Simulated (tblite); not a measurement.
Run report: C₅H₆SSi, geometry relaxation

- system: C₅H₆SSi, SMILES C#CC1=CC[SiH2]S1
- method: GFN2-xTB geometry optimisation, gas phase (tblite 0.8.0)

It belongs to a series of runs on one base structure; here: constitutional isomer.

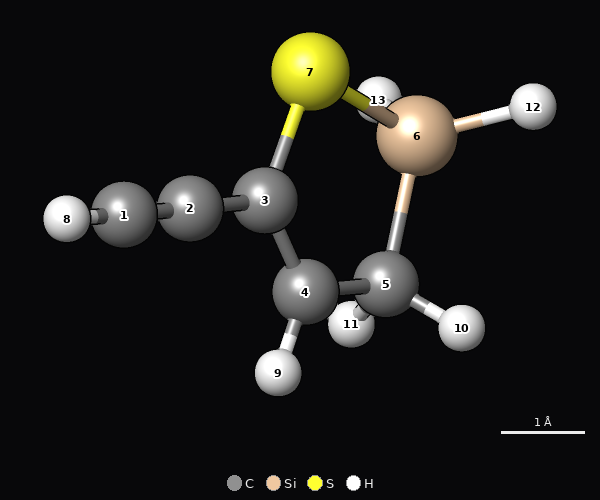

Figure 1. The starting structure (ball-and-stick view, seen at a tilt; atoms are numbered from 1 in the order of the input). Bond lengths as drawn: C–C 1.21 to 1.51 Å, C–H 1.06 to 1.10 Å, C–S 1.75 Å, C–Si 1.87 Å, H–Si 1.48 to 1.49 Å and S–Si 2.15 Å.

### The input
```
{"job": {"kind": "relax", "xc": "GFN2-xTB", "basis": "xTB"}, "charge": 0, "multiplicity": 1}
C      3.445900     0.668800     0.132300
C      2.245100     0.506700     0.184400
C      0.853100     0.300200     0.272500
C      0.213800    -0.502800    -0.606900
C     -1.279900    -0.732400    -0.523300
Si    -1.979500     0.282600     0.885300
S     -0.091600     1.123000     1.493200
H      4.495800     0.832100     0.090400
H      0.774900    -1.035200    -1.372200
H     -1.740600    -0.428100    -1.473300
H     -1.487600    -1.796500    -0.378400
H     -2.902400     1.346400     0.424800
H     -2.551300    -0.564300     1.974800
```

The first line tells a small driver script what to run in tblite; the rest is the geometry in Å.

Run as:
```bash
OMP_NUM_THREADS=1 python <driver script> task.json out
```

### Output
```
step      E/eV     max force
  0    -507.94204    1.536
  1    -507.97727    2.368
  2    -507.99531    1.717
  3    -508.01324    0.457
  4    -508.01815    0.249
  5    -508.02350    0.269
  6    -508.03001    0.187
  7    -508.03176    0.140
  8    -508.03356    0.087
  9    -508.03468    0.106
 10    -508.03562    0.081
 11    -508.03639    0.092
 12    -508.03727    0.106
 13    -508.03808    0.105
 14    -508.03863    0.056
 15    -508.03894    0.049
 16    -508.03917    0.043
 17    -508.03935    0.038
 18    -508.03951    0.035
 19    -508.03968    0.037
 20    -508.03992    0.062
 21    -508.04027    0.080
 22    -508.04072    0.070
 23    -508.04118    0.062
 24    -508.04160    0.051
 25    -508.04194    0.063
 26    -508.04219    0.047
 27    -508.04234    0.031
 28    -508.04243    0.023
 29    -508.04249    0.028
 30    -508.04254    0.024
 31    -508.04257    0.016
 32    -508.04259    0.010
 33    -508.04259    0.008
```

### Trajectory as extended XYZ (Å, eV, eV/Å), 17 of the 34 frames kept, from step=0 to step=33
```
13
Properties=species:S:1:pos:R:3:forces:R:3 step=0 energy=-507.94204
C     3.4459    0.6688    0.1323   -0.7470  -0.0320   0.0870
C     2.2451    0.5067    0.1844    1.1030   0.2580   0.2000
C     0.8531    0.3002    0.2725   -0.2040  -0.8670  -1.2520
C     0.2138   -0.5028   -0.6069   -0.0950  -0.0290   0.2810
C    -1.2799   -0.7324   -0.5233    0.6390  -0.0810  -0.5640
Si   -1.9795    0.2826    0.8853   -0.5910   0.2220   0.6790
S    -0.0916    1.1230    1.4932   -0.1360   0.4920   0.6620
H     4.4958    0.8321    0.0904   -0.5460  -0.1110  -0.0200
H     0.7749   -1.0352   -1.3722   -0.1360   0.1690   0.1790
H    -1.7406   -0.4281   -1.4733    0.1220  -0.2330   0.0920
H    -1.4876   -1.7965   -0.3784    0.0780   0.0530  -0.1840
H    -2.9024    1.3464    0.4248    0.2770  -0.2500   0.2120
H    -2.5513   -0.5643    1.9748    0.2370   0.4070  -0.3720
13
Properties=species:S:1:pos:R:3:forces:R:3 step=2 energy=-507.99531
C     3.4496    0.6717    0.1340   -1.7020  -0.1910   0.1180
C     2.2485    0.5102    0.1921    0.9170   0.1120   0.0180
C     0.8536    0.2798    0.2396    0.2260   0.5540   0.5300
C     0.2086   -0.5089   -0.6038   -0.2200  -0.5330  -0.5090
C    -1.2618   -0.7339   -0.5378   -0.2550   0.1010   0.3660
Si   -1.9952    0.2891    0.9050    0.4180   0.0110  -0.1400
S    -0.0951    1.1371    1.5122    0.0450  -0.0880  -0.1000
H     4.4758    0.8282    0.0900    0.3650   0.0570  -0.0170
H     0.7704   -1.0298   -1.3666   -0.0080  -0.0310  -0.0680
H    -1.7365   -0.4357   -1.4715    0.0640  -0.1050  -0.1630
H    -1.4846   -1.7947   -0.3849    0.1120   0.0370  -0.1670
H    -2.8938    1.3387    0.4318    0.0310  -0.0060   0.1030
H    -2.5440   -0.5513    1.9635    0.0050   0.0830   0.0290
13
Properties=species:S:1:pos:R:3:forces:R:3 step=4 energy=-508.01815
C     3.4376    0.6711    0.1354    0.0670   0.0570   0.0350
C     2.2483    0.5100    0.1935   -0.2330  -0.0170   0.0860
C     0.8534    0.2864    0.2457   -0.0760   0.0200  -0.0360
C     0.2084   -0.5134   -0.6072   -0.0300  -0.0730   0.0030
C    -1.2676   -0.7320   -0.5310    0.0100   0.0180  -0.0200
Si   -1.9861    0.2893    0.9020    0.1310   0.0580   0.0420
S    -0.0933    1.1350    1.5096    0.0680   0.0170   0.0180
H     4.4782    0.8286    0.0898   -0.1770  -0.0300   0.0030
H     0.7710   -1.0315   -1.3695   -0.0160  -0.0320  -0.0590
H    -1.7350   -0.4381   -1.4746    0.0710  -0.1080  -0.0400
H    -1.4824   -1.7941   -0.3884    0.0610  -0.0020  -0.1170
H    -2.8930    1.3386    0.4342    0.0750  -0.0370   0.1130
H    -2.5438   -0.5493    1.9642    0.0490   0.1290  -0.0290
13
Properties=species:S:1:pos:R:3:forces:R:3 step=6 energy=-508.03001
C     3.4240    0.6752    0.1409    0.0070   0.0300   0.0260
C     2.2359    0.5102    0.2037   -0.1370  -0.0160  -0.0110
C     0.8431    0.2873    0.2390    0.0870   0.0770   0.1460
C     0.2073   -0.5219   -0.6065   -0.0640  -0.0700  -0.1540
C    -1.2688   -0.7300   -0.5300    0.0970  -0.0840  -0.1290
Si   -1.9687    0.2959    0.9063    0.0070  -0.0050  -0.0340
S    -0.0858    1.1378    1.5130    0.0750   0.0240   0.0020
H     4.4620    0.8257    0.0899   -0.0530   0.0000   0.0210
H     0.7692   -1.0354   -1.3768   -0.0580   0.0100   0.0410
H    -1.7267   -0.4514   -1.4813    0.0090   0.0100  -0.0390
H    -1.4744   -1.7937   -0.4035   -0.0150  -0.0700   0.0080
H    -2.8838    1.3342    0.4483    0.0220   0.0610   0.0520
H    -2.5377   -0.5332    1.9607    0.0250   0.0330   0.0730
13
Properties=species:S:1:pos:R:3:forces:R:3 step=8 energy=-508.03356
C     3.4157    0.6782    0.1449   -0.0490   0.0100   0.0220
C     2.2277    0.5100    0.2071    0.0590   0.0050  -0.0390
C     0.8392    0.2878    0.2405   -0.0290  -0.0710  -0.0040
C     0.2066   -0.5246   -0.6099    0.0290   0.0810   0.0140
C    -1.2659   -0.7337   -0.5355   -0.0140  -0.0500  -0.0370
Si   -1.9606    0.2976    0.9054   -0.0240  -0.0570  -0.0590
S    -0.0790    1.1403    1.5146   -0.0030   0.0130   0.0050
H     4.4528    0.8247    0.0912   -0.0020   0.0150   0.0250
H     0.7663   -1.0373   -1.3789    0.0100  -0.0080   0.0020
H    -1.7229   -0.4564   -1.4869   -0.0130   0.0280  -0.0470
H    -1.4720   -1.7976   -0.4094   -0.0220  -0.0620   0.0240
H    -2.8787    1.3362    0.4571    0.0200   0.0760   0.0290
H    -2.5335   -0.5246    1.9635    0.0370   0.0200   0.0660
13
Properties=species:S:1:pos:R:3:forces:R:3 step=10 energy=-508.03562
C     3.4113    0.6808    0.1483    0.0040   0.0100   0.0130
C     2.2242    0.5096    0.2059    0.0460  -0.0050  -0.0220
C     0.8372    0.2853    0.2433   -0.0310  -0.0530  -0.0530
C     0.2066   -0.5224   -0.6129   -0.0030   0.0150   0.0340
C    -1.2648   -0.7392   -0.5416   -0.0710   0.0090   0.0270
Si   -1.9585    0.2947    0.9009   -0.0350  -0.0250  -0.0120
S    -0.0758    1.1420    1.5151   -0.0750  -0.0250  -0.0140
H     4.4479    0.8253    0.0937    0.0250   0.0250   0.0240
H     0.7652   -1.0385   -1.3792    0.0470  -0.0010  -0.0150
H    -1.7219   -0.4569   -1.4927   -0.0050  -0.0120  -0.0180
H    -1.4724   -1.8040   -0.4105    0.0020  -0.0040  -0.0120
H    -2.8746    1.3426    0.4636    0.0440   0.0360   0.0250
H    -2.5288   -0.5190    1.9699    0.0520   0.0300   0.0230
13
Properties=species:S:1:pos:R:3:forces:R:3 step=12 energy=-508.03727
C     3.4097    0.6837    0.1518    0.0450   0.0090   0.0050
C     2.2233    0.5086    0.2029   -0.0390  -0.0220   0.0050
C     0.8355    0.2811    0.2437    0.0190   0.0410  -0.0110
C     0.2051   -0.5213   -0.6151   -0.0450  -0.0930  -0.0240
C    -1.2681   -0.7434   -0.5455   -0.0110   0.0260   0.0100
Si   -1.9604    0.2907    0.8963   -0.0240   0.0300   0.0290
S    -0.0789    1.1411    1.5140   -0.0500  -0.0530  -0.0430
H     4.4464    0.8280    0.0977    0.0230   0.0290   0.0230
H     0.7674   -1.0389   -1.3797    0.0130   0.0180   0.0040
H    -1.7218   -0.4578   -1.4983   -0.0070  -0.0440   0.0150
H    -1.4730   -1.8094   -0.4119    0.0050   0.0360  -0.0370
H    -2.8682    1.3510    0.4702    0.0370   0.0110   0.0130
H    -2.5212   -0.5129    1.9773    0.0340   0.0120   0.0110
13
Properties=species:S:1:pos:R:3:forces:R:3 step=14 energy=-508.03863
C     3.4083    0.6868    0.1557    0.0110  -0.0020   0.0010
C     2.2219    0.5067    0.2011   -0.0250  -0.0140   0.0120
C     0.8333    0.2784    0.2412    0.0240   0.0430  -0.0050
C     0.2022   -0.5250   -0.6168   -0.0030  -0.0540  -0.0150
C    -1.2720   -0.7455   -0.5480    0.0400   0.0070  -0.0120
Si   -1.9628    0.2890    0.8942   -0.0050   0.0220   0.0160
S    -0.0842    1.1373    1.5106    0.0330  -0.0270  -0.0310
H     4.4457    0.8323    0.1030   -0.0060   0.0260   0.0250
H     0.7701   -1.0386   -1.3805   -0.0250   0.0050   0.0030
H    -1.7221   -0.4622   -1.5030   -0.0220  -0.0310   0.0160
H    -1.4731   -1.8120   -0.4163   -0.0170   0.0240  -0.0230
H    -2.8598    1.3593    0.4776   -0.0040   0.0200  -0.0100
H    -2.5119   -0.5059    1.9848    0.0000  -0.0200   0.0220
13
Properties=species:S:1:pos:R:3:forces:R:3 step=16 energy=-508.03917
C     3.4076    0.6877    0.1572   -0.0140  -0.0040   0.0020
C     2.2212    0.5054    0.2013    0.0250   0.0010   0.0000
C     0.8328    0.2789    0.2386    0.0000  -0.0160  -0.0240
C     0.2018   -0.5284   -0.6169    0.0240   0.0220   0.0100
C    -1.2719   -0.7455   -0.5488    0.0020  -0.0030   0.0030
Si   -1.9635    0.2896    0.8945    0.0040  -0.0080  -0.0040
S    -0.0842    1.1345    1.5079    0.0420   0.0100   0.0040
H     4.4449    0.8354    0.1063   -0.0120   0.0220   0.0260
H     0.7700   -1.0386   -1.3812   -0.0140  -0.0220  -0.0190
H    -1.7234   -0.4658   -1.5037   -0.0190  -0.0020   0.0020
H    -1.4741   -1.8114   -0.4194   -0.0230  -0.0030   0.0020
H    -2.8570    1.3632    0.4797   -0.0120   0.0180  -0.0130
H    -2.5086   -0.5044    1.9883   -0.0040  -0.0160   0.0100
13
Properties=species:S:1:pos:R:3:forces:R:3 step=19 energy=-508.03968
C     3.4077    0.6884    0.1588    0.0130   0.0070   0.0060
C     2.2220    0.5039    0.2008   -0.0020   0.0000  -0.0120
C     0.8339    0.2782    0.2350    0.0000  -0.0210   0.0020
C     0.2025   -0.5303   -0.6182   -0.0240  -0.0010  -0.0280
C    -1.2719   -0.7460   -0.5495   -0.0250  -0.0010   0.0080
Si   -1.9642    0.2896    0.8944    0.0180   0.0120   0.0100
S    -0.0798    1.1331    1.5057   -0.0090   0.0080   0.0070
H     4.4437    0.8416    0.1132    0.0150   0.0190   0.0210
H     0.7679   -1.0414   -1.3841   -0.0070  -0.0190  -0.0140
H    -1.7270   -0.4686   -1.5038    0.0020   0.0160   0.0050
H    -1.4781   -1.8114   -0.4212   -0.0030  -0.0060   0.0170
H    -2.8555    1.3686    0.4799    0.0150  -0.0250   0.0040
H    -2.5057   -0.5051    1.9925    0.0070   0.0110  -0.0260
13
Properties=species:S:1:pos:R:3:forces:R:3 step=21 energy=-508.04027
C     3.4085    0.6902    0.1618    0.0240   0.0180   0.0130
C     2.2234    0.5022    0.1986   -0.0390  -0.0150  -0.0220
C     0.8351    0.2741    0.2302    0.0130   0.0080   0.0240
C     0.2012   -0.5321   -0.6229   -0.0510  -0.0480  -0.0380
C    -1.2749   -0.7471   -0.5496    0.0080   0.0020  -0.0110
Si   -1.9626    0.2906    0.8953    0.0310   0.0290   0.0140
S    -0.0746    1.1325    1.5040   -0.0260  -0.0250  -0.0290
H     4.4435    0.8519    0.1249    0.0190   0.0120   0.0150
H     0.7643   -1.0475   -1.3896   -0.0290   0.0110   0.0190
H    -1.7315   -0.4701   -1.5036    0.0050   0.0200   0.0140
H    -1.4838   -1.8126   -0.4214    0.0140   0.0110   0.0210
H    -2.8518    1.3730    0.4808    0.0250  -0.0430   0.0130
H    -2.5010   -0.5047    1.9951    0.0060   0.0190  -0.0340
13
Properties=species:S:1:pos:R:3:forces:R:3 step=23 energy=-508.04118
C     3.4096    0.6943    0.1679   -0.0080   0.0230   0.0220
C     2.2248    0.4985    0.1936   -0.0140  -0.0250  -0.0330
C     0.8365    0.2663    0.2220    0.0160   0.0120   0.0040
C     0.1968   -0.5367   -0.6312   -0.0140  -0.0380   0.0190
C    -1.2799   -0.7483   -0.5496    0.0320   0.0070  -0.0180
Si   -1.9568    0.2941    0.8976    0.0200  -0.0030  -0.0150
S    -0.0670    1.1302    1.4994    0.0010  -0.0380  -0.0490
H     4.4437    0.8697    0.1453   -0.0150  -0.0050   0.0050
H     0.7559   -1.0573   -1.3981   -0.0390   0.0310   0.0320
H    -1.7385   -0.4711   -1.5024   -0.0060   0.0240   0.0120
H    -1.4920   -1.8134   -0.4202    0.0220   0.0240   0.0250
H    -2.8441    1.3763    0.4832    0.0090  -0.0240   0.0100
H    -2.4933   -0.5022    1.9962   -0.0040   0.0130  -0.0150
13
Properties=species:S:1:pos:R:3:forces:R:3 step=25 energy=-508.04194
C     3.4095    0.6989    0.1737   -0.0370   0.0190   0.0220
C     2.2256    0.4944    0.1878    0.0350  -0.0190  -0.0280
C     0.8379    0.2606    0.2157    0.0000  -0.0110  -0.0280
C     0.1932   -0.5417   -0.6351    0.0340   0.0110   0.0520
C    -1.2822   -0.7485   -0.5501    0.0030   0.0070   0.0030
Si   -1.9508    0.2964    0.8984   -0.0140  -0.0350  -0.0270
S    -0.0611    1.1268    1.4936    0.0310  -0.0010  -0.0090
H     4.4428    0.8820    0.1601   -0.0270  -0.0120  -0.0020
H     0.7474   -1.0629   -1.4028   -0.0050   0.0040  -0.0050
H    -1.7436   -0.4698   -1.5006   -0.0080   0.0170  -0.0010
H    -1.4962   -1.8123   -0.4173    0.0120   0.0110   0.0150
H    -2.8383    1.3761    0.4854   -0.0130   0.0100  -0.0010
H    -2.4885   -0.4995    1.9949   -0.0110   0.0000   0.0090
13
Properties=species:S:1:pos:R:3:forces:R:3 step=27 energy=-508.04234
C     3.4087    0.7028    0.1783   -0.0140   0.0170   0.0150
C     2.2265    0.4906    0.1827    0.0210  -0.0130  -0.0150
C     0.8394    0.2577    0.2118   -0.0060  -0.0080  -0.0130
C     0.1923   -0.5448   -0.6356    0.0140   0.0040   0.0030
C    -1.2830   -0.7484   -0.5507   -0.0110   0.0030   0.0100
Si   -1.9487    0.2958    0.8973   -0.0160  -0.0050   0.0030
S    -0.0564    1.1244    1.4896    0.0090   0.0150   0.0160
H     4.4410    0.8881    0.1683   -0.0020  -0.0080  -0.0040
H     0.7425   -1.0654   -1.4054    0.0170  -0.0130  -0.0230
H    -1.7468   -0.4680   -1.4996    0.0060   0.0040  -0.0020
H    -1.4979   -1.8112   -0.4148    0.0040  -0.0030   0.0000
H    -2.8357    1.3770    0.4868   -0.0120   0.0090  -0.0010
H    -2.4863   -0.4981    1.9953   -0.0100  -0.0030   0.0100
13
Properties=species:S:1:pos:R:3:forces:R:3 step=29 energy=-508.04249
C     3.4083    0.7058    0.1814    0.0040   0.0140   0.0100
C     2.2273    0.4880    0.1796   -0.0070  -0.0080  -0.0050
C     0.8401    0.2560    0.2093    0.0020   0.0040   0.0050
C     0.1922   -0.5466   -0.6367   -0.0090  -0.0110  -0.0240
C    -1.2840   -0.7485   -0.5507    0.0050  -0.0010   0.0010
Si   -1.9487    0.2956    0.8972    0.0010   0.0170   0.0170
S    -0.0538    1.1240    1.4884   -0.0090  -0.0010   0.0000
H     4.4401    0.8913    0.1726    0.0110  -0.0050  -0.0040
H     0.7411   -1.0677   -1.4081    0.0070  -0.0040  -0.0050
H    -1.7482   -0.4675   -1.4995    0.0100  -0.0020   0.0030
H    -1.4990   -1.8112   -0.4141    0.0010  -0.0020  -0.0040
H    -2.8346    1.3788    0.4876   -0.0060  -0.0010   0.0020
H    -2.4851   -0.4975    1.9967   -0.0090   0.0000   0.0050
13
Properties=species:S:1:pos:R:3:forces:R:3 step=31 energy=-508.04257
C     3.4078    0.7083    0.1837    0.0040   0.0050   0.0030
C     2.2277    0.4861    0.1777   -0.0060   0.0020   0.0030
C     0.8402    0.2550    0.2079    0.0050   0.0000   0.0020
C     0.1921   -0.5477   -0.6381   -0.0050  -0.0010  -0.0100
C    -1.2842   -0.7484   -0.5503    0.0080  -0.0020  -0.0010
Si   -1.9485    0.2964    0.8983    0.0060   0.0060   0.0050
S    -0.0528    1.1239    1.4880   -0.0030  -0.0100  -0.0120
H     4.4402    0.8921    0.1741    0.0050  -0.0030  -0.0020
H     0.7409   -1.0691   -1.4099   -0.0040   0.0030   0.0060
H    -1.7480   -0.4672   -1.4992    0.0040  -0.0020   0.0040
H    -1.4992   -1.8112   -0.4139   -0.0030  -0.0010  -0.0030
H    -2.8349    1.3792    0.4881   -0.0030  -0.0020   0.0030
H    -2.4856   -0.4971    1.9975   -0.0060   0.0030   0.0020
13
Properties=species:S:1:pos:R:3:forces:R:3 step=33 energy=-508.04259
C     3.4078    0.7089    0.1840    0.0010   0.0010   0.0000
C     2.2277    0.4861    0.1776    0.0040   0.0050   0.0040
C     0.8403    0.2550    0.2079    0.0020  -0.0030  -0.0030
C     0.1921   -0.5476   -0.6384    0.0020   0.0050   0.0020
C    -1.2838   -0.7483   -0.5501   -0.0010  -0.0010   0.0010
Si   -1.9484    0.2967    0.8987   -0.0020  -0.0050  -0.0030
S    -0.0530    1.1236    1.4877    0.0040  -0.0030  -0.0040
H     4.4405    0.8913    0.1733    0.0000  -0.0010   0.0000
H     0.7411   -1.0689   -1.4098   -0.0010   0.0000   0.0000
H    -1.7475   -0.4670   -1.4989    0.0000  -0.0010   0.0010
H    -1.4990   -1.8111   -0.4140   -0.0030  -0.0010  -0.0020
H    -2.8356    1.3787    0.4881   -0.0020  -0.0010   0.0030
H    -2.4866   -0.4970    1.9974   -0.0030   0.0050   0.0010
```

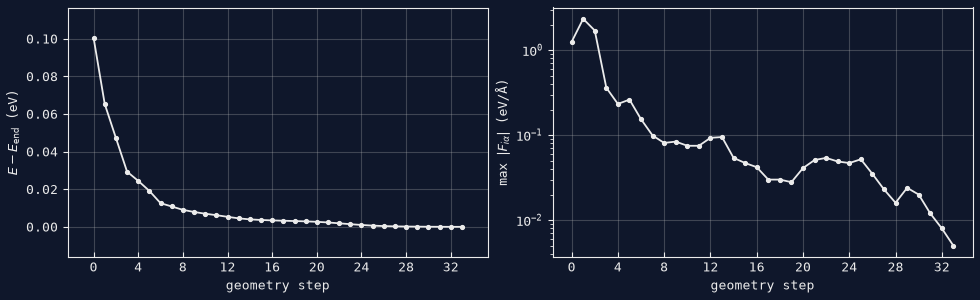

Figure 2. Progress of the relaxation, step by step (steps are counted from 0).

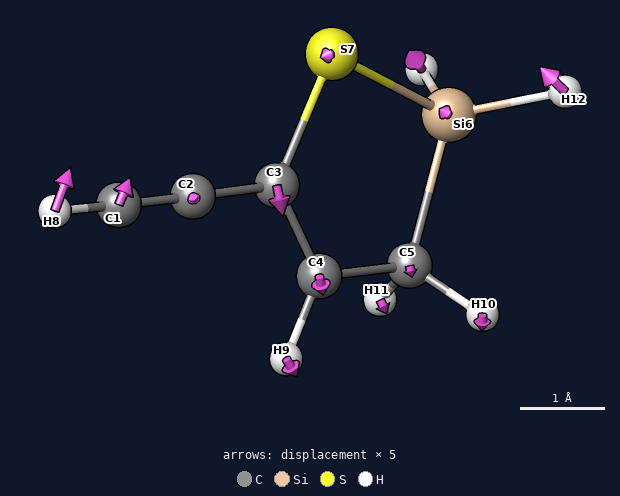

Figure 3. The starting structure with the displacements as pink arrows, magnified 5 times (ball-and-stick view, seen at an oblique angle). The two geometries are laid on each other by the best rigid fit. The atom that moves furthest after the best rigid fit is H8 (0.12 Å). By element the largest moves are H 0.12 Å, C 0.08 Å, S 0.04 Å, Si 0.04 Å. Distances before and after: C3–S7 1.749 → 1.786 Å, Si6–H13 1.494 → 1.458 Å, C5–Si6 1.872 → 1.906 Å, Si6–H12 1.482 → 1.458 Å. Among the angles that change: C2–C3–S7 120.5° → 115.4°, C2–C3–C4 120.9° → 124.3°, C3–S7–Si6 95.3° → 93.3°. Over 33 geometry steps the energy falls by 0.101 eV. Largest force component: 1.3 eV/Å at the start, 0.005 eV/Å at the end. (Atoms are counted from 1 in the order of the input.)

### Key numbers

- outcome: converged
- total energy: −508.0426 eV
- hardware: 1 CPU thread, shared host
- peak memory: 0.18 GiB

Cost: the GFN2-xTB geometry optimisation behind this (13 atoms in its input) took 0.18 s of wall time on one thread of Arm Neoverse V2. The machine was shared with other jobs.
